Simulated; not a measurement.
Input

```
crystal:
  periodic: [false, false, false]
  atoms:
    - { symbol: "N", position_ang: [0.0089, 1.0675, 1.7206] }
    - { symbol: Si, position_ang: [-0.6249, -0.1028, 0.6871] }
    - { symbol: C, position_ang: [-0.5491, 0.4753, -1.0823] }
    - { symbol: C, position_ang: [0.5103, -0.3996, -1.4507] }
    - { symbol: C, position_ang: [0.646, -1.2123, -0.1552] }
    - { symbol: H, position_ang: [-0.51326, 0.95782, 2.6749] }
    - { symbol: H, position_ang: [0.97326, 0.83662, 1.97725] }
    - { symbol: H, position_ang: [-1.9014, -0.6222, 1.073] }
    - { symbol: H, position_ang: [-1.0304, 1.2742, -1.5729] }
    - { symbol: H, position_ang: [0.9238, -0.5482, -2.3948] }
    - { symbol: H, position_ang: [1.6378, -1.1445, 0.3162] }
    - { symbol: H, position_ang: [0.3745, -2.2524, -0.1622] }
basis:
  gaussian: { orbitals: "6-31G*" }
hamiltonian:
  xc: pbe
  dispersion: d4
relax:
  f_tol: 0.015
  max_steps: 40
output:
  orbitals: {}
```

Run with:

```sh
dft run input.yaml --threads 1 --pin off --max-ram 2048MiB --backend cpu --events-out ev --progress --plain --runs-dir out
```

The fields are those of the relaxed geometry.

The calculation used RKS PBE-D4/6-31G* in the program.

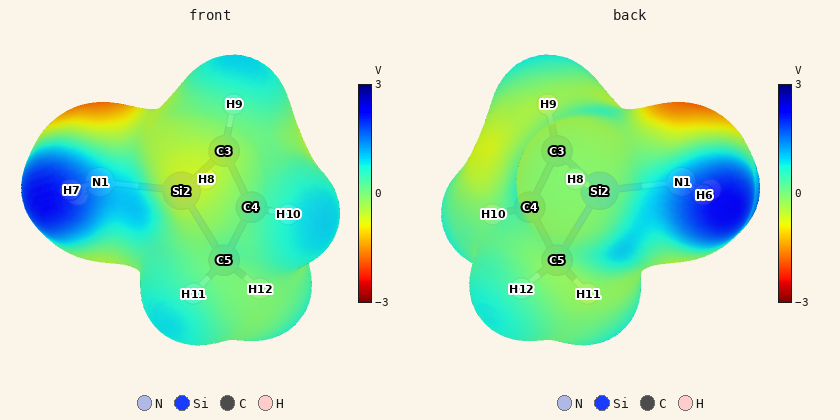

C₃H₇NSi. The molecular electrostatic potential painted on the density surface at 0.004 e/bohr³, seen from the front and from behind; red is negative and blue positive.

Q: Describe the electrostatic potential map.

A: The most negative region (about −1.7 V, or −39 kcal/mol for a unit charge) lies over N1, the most positive (about +2.3 V, or +53 kcal/mol for a unit charge) over H6 and H7. N1 is a likely acceptor of a hydrogen bond.

The PBE-D4/6-31G* relaxation behind this (12 atoms in its input) took 57 s on one thread (processor not recorded). The program was a development build.
